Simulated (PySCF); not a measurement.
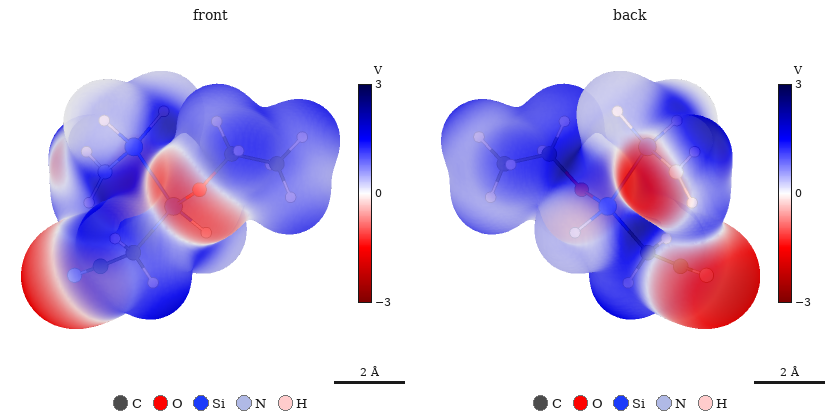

Figure 1: C₄H₁₂N₂OSi₂. The electrostatic potential painted on the density surface at 0.004 e/bohr³, seen from the front and from behind; the colour scale runs from red (negative) to blue (positive).

Geometry: GFN2-xTB.

Computed with PySCF, PBE0/pcSseg-1, SCF density, gas phase, non-relativistic.

Input file:

```
{"job": {"kind": "nmr", "xc": "PBE0", "basis": "pcSseg-1"}, "charge": 0, "multiplicity": 1}
C      2.944144     0.688778    -0.665115
C      2.254244     0.695369     0.689721
O      1.315487    -0.332060     0.812235
Si    -0.068713    -0.524783    -0.022664
C     -0.738313    -2.080810     0.893706
C     -2.082923    -2.294637     0.496882
N     -3.170056    -2.399668     0.147476
Si    -1.461149     1.301096     0.154777
N     -2.907093     0.862049    -0.658263
H      2.224752     0.910051    -1.449176
H      3.733298     1.435049    -0.683970
H      3.376066    -0.290560    -0.853668
H      2.988465     0.542487     1.487779
H      1.758481     1.661195     0.848261
H      0.231363    -0.989823    -1.392123
H     -0.704075    -1.930786     1.973098
H     -0.144660    -2.962688     0.654735
H     -1.633859     1.750779     1.557702
H     -0.979044     2.501049    -0.550714
H     -3.649591     1.535100    -0.753422
H     -3.295743    -0.060241    -0.533027
```

Run with:

```sh
OMP_NUM_THREADS=1 python probes_run.py task.json out
```

Question: Describe the electrostatic potential map.

Answer: The most negative region (about −2.0 V, or −46 kcal/mol for a unit charge) lies over N7, the most positive (about +2.3 V, or +53 kcal/mol for a unit charge) over Si4. N7 is a likely acceptor of a hydrogen bond.

Question: How polar is the molecule by this calculation?

Answer: Its dipole moment is 3.70 D.

Run time: the PBE0/pcSseg-1 NMR shielding run behind this (21 atoms in its input) needed 1.7 min of wall time on one thread of Arm Neoverse N1, with a peak memory of 1.1 GiB. The host was shared with other jobs.
